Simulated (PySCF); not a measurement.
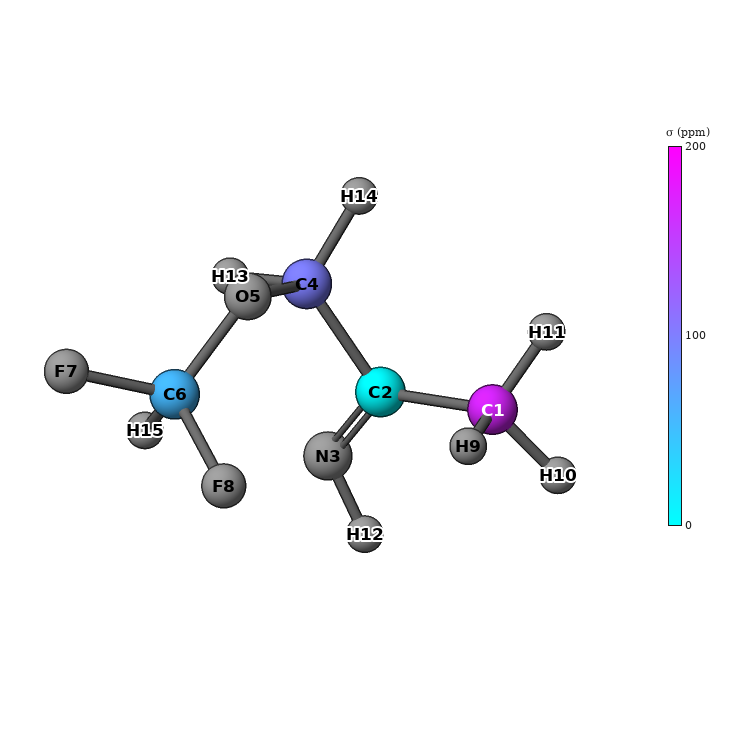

Atoms are coloured by their isotropic NMR shieldings (C only, the others grey). Geometry: a frame of a GFN2-xTB molecular-dynamics simulation, not a minimum. Properties computed with GIAO PBE0/pcSseg-1 NMR shielding, non-relativistic, gas phase (PySCF 2.14.0).

### Which C atom is the most shielded (lowest chemical shift)?

C1 (169.8 ppm).

### Which C atom is the least shielded (highest chemical shift)?

C2 (3.1 ppm).

### How wide is the range of C shifts?

166.7 ppm.

List the isotropic NMR shieldings of the C atoms.

| atom | σ (ppm) |
| --- | --- |
| C1 | 169.8 |
| C2 | 3.1 |
| C4 | 99.7 |
| C6 | 55.3 |

The PBE0/pcSseg-1 NMR shielding run behind this (15 atoms in its input) took 55 s of wall time on one thread (processor not recorded).
